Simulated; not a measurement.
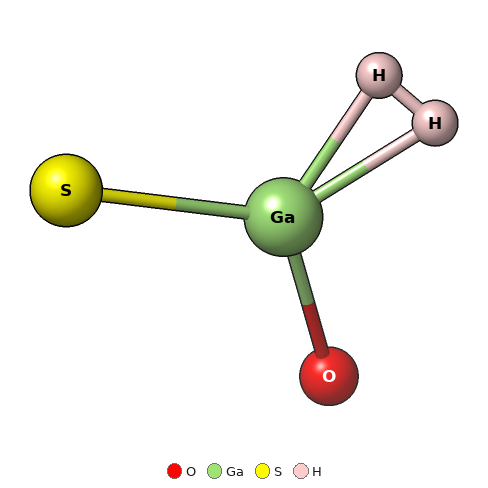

The structure as it stands in the input.

Input:

```yaml
crystal:
  periodic: [false, false, false]
  atoms:
    - {symbol: O, position_ang: [-1.153423, 0.624301, -0.424646]}
    - {symbol: Ga, position_ang: [0.504689, 0.084156, 0.187329]}
    - {symbol: S, position_ang: [0.999950, -1.958227, 0.363432]}
    - {symbol: H, position_ang: [1.526095, 0.973439, 0.899230]}
    - {symbol: H, position_ang: [1.296967, 1.428294, 0.484961]}
basis:
  gaussian: {orbitals: def2-SVPD}
total_charge: -1
hamiltonian: {xc: pbe, dispersion: d4}
relax: {f_tol: 0.03, max_steps: 250}
```

It was started with:

```sh
dft run in.yaml --threads 2 --pin off --events-out ev --progress --plain --max-ram 4352MiB
```

Output (its end):

```
mean field -65269.18611010 eV, -2398.5983485027 hartree, gradient 2.3e-5 eV, S^2 0.000000; 1 other end points of the search recorded, 0 dependent functions left out
the calculation of the forces begins
reference -65269.18614960 eV, -2398.5983499545 hartree; 29, 29 occupied and 75, 75 virtual orbitals, 998 factors
Total energy: -65269.27917226 eV, -2398.6017684742 hartree
Atom 0 at     0.246005     0.510570     0.136992 Å, force     0.000193    -0.019520    -0.000591 eV/Å
Atom 1 at     0.167263    -1.193281     0.019321 Å, force    -0.000276     0.000241     0.000016 eV/Å
Atom 2 at     0.065346    -3.285703    -0.127598 Å, force     0.000964     0.020063     0.001368 eV/Å
Atom 3 at     1.513176     2.904707     0.832323 Å, force    -0.004975    -0.011312    -0.001795 eV/Å
Atom 4 at     1.182487     2.215671     0.649268 Å, force     0.004094     0.010528     0.001003 eV/Å
Dipole moment:    -0.044703    -0.215948    -0.030814 e Å
```

Run time: the run behind this (5 atoms in its input) took 26 s of wall time on 2 threads of Intel Xeon 6975P-C. The host was shared, and the program was a development build.
